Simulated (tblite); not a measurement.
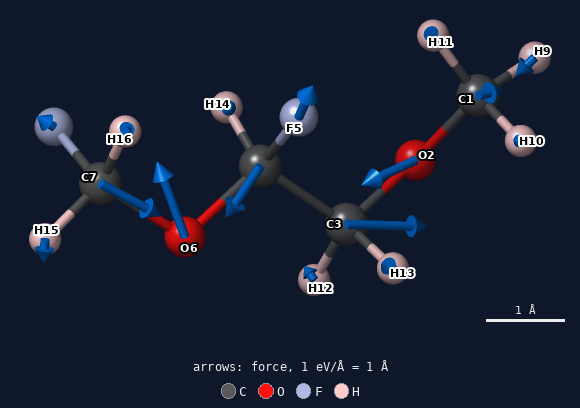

Starting geometry of C4H8F2O2 with the computed forces as blue arrows. Style: ball-and-stick. Shown at a tilt.

All numbers below come from GFN2-xTB geometry optimisation, gas phase (tblite). 

Is this structure relaxed? If not, where do the atoms go?

Answer. It isn't relaxed: the largest force vector, on a C atom, is 1.22 eV/Å. The final displacements have little in common with the starting forces (cosine between the two patterns 0.18). An H atom moves most after the best rigid fit: 0.27 Å. By element the largest moves are H 0.27 Å, F 0.21 Å, C 0.13 Å, O 0.08 Å. Some distances before and after: C–O 1.420 → 1.380 Å, C–O 1.436 → 1.397 Å, C–F 1.358 → 1.386 Å, C–C 1.522 → 1.535 Å. Among the angles between lasting bonds that change: C–O–C 110.5° → 115.3°, O–C–H 108.1° → 111.7°, C–C–H 110.1° → 107.3°. The energy falls by 3.25 kcal/mol in 79 geometry steps. The run took 0.35 s on 1 thread of Arm Neoverse V2, on a shared host.
